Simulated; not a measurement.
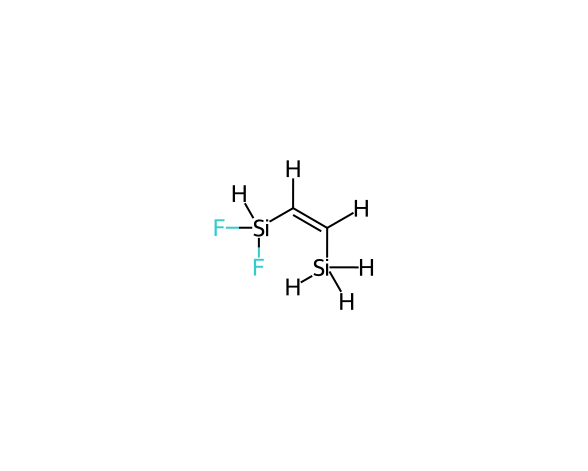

The picture comes from a calculation with the program.

2D structure.

Q: Give its SMILES.

A: F[SiH](F)/C=C\[SiH3]

Q: What is the molecular formula?

A: C2H6F2Si2.

Q: An optimisation with PBE0-D4/def2-TZVP gave a structure of which point group?

A: C1. Other conformers may differ.

The PBE0-D4/def2-TZVP relaxation behind this (12 atoms in its input) took 27 s of wall time on one NVIDIA H100 GPU, with 2 threads of AMD EPYC 7R13. The host and GPU were shared with other jobs. The program was a development build.
